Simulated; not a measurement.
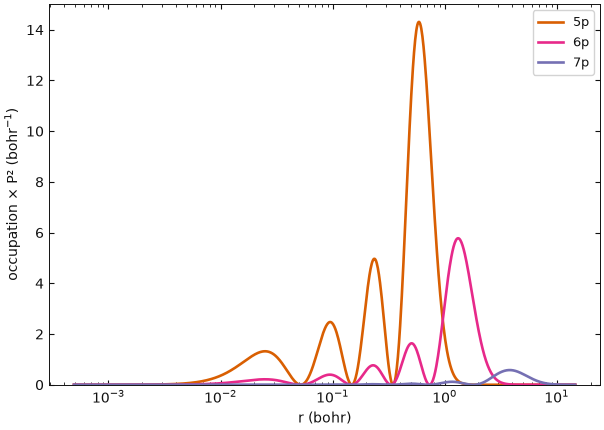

A free No atom; electrons: [Rn] 5f12 7s2 7p2. Method: scalar-relativistic Kohn-Sham, r2SCAN, spin-unpolarised, spherical densities, finite nucleus; computed with the in-house radial solver.

```
Z 102
configuration [Rn] 5f12 7s2 7p2
relativity scalar-relativistic
functional r2scan,r2scan
spin unpolarised
nucleus finite rms 5.8989 fm
c 137.035999084
```

The plot shows the radial probability densities P² of 5p, 6p and 7p, each times its occupation.

### Describe it and give its main numbers.

5p: outer maximum at 0.589 bohr, ⟨r⟩ = 0.621 bohr, 3 nodes, eigenvalue −326.6 eV; 6p: outer maximum at 1.32 bohr, ⟨r⟩ = 1.48 bohr, 4 nodes, eigenvalue −39.0 eV; 7p: outer maximum at 3.80 bohr, ⟨r⟩ = 4.49 bohr, 5 nodes, eigenvalue −2.89 eV.

The run behind this took 0.15 s of wall time on one thread (processor not recorded).
